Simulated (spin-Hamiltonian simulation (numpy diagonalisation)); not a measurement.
# Pb³⁺: resonance fields against angle

Each point is a computed resonance of Pb³⁺ (an ion with a single 6s electron) at 9.5 GHz for one direction of the field in the xy plane. Spin S = 1/2; g = 2.0107, 2.0136 and 2.0144 along x, y and z. Nuclei are left out.

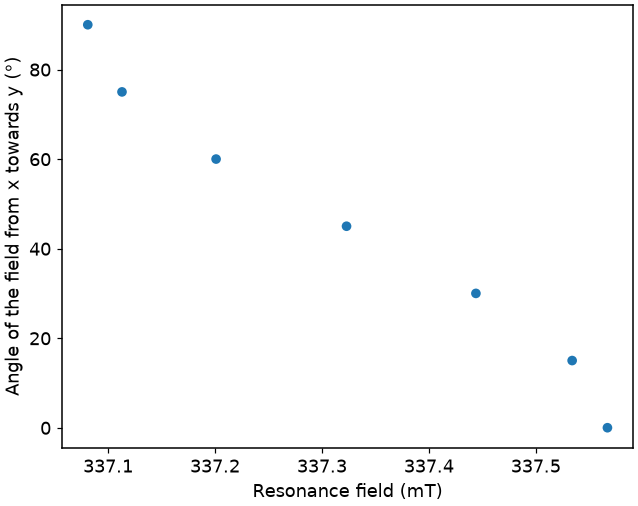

A spin 1/2 has one line at each angle. It sits at 337.6 mT with the field along x and at 337.1 mT along y, which gives g = 2.011 and 2.014 by hν = g μ_B B. In between g follows g² = gx² cos²θ + gy² sin²θ.
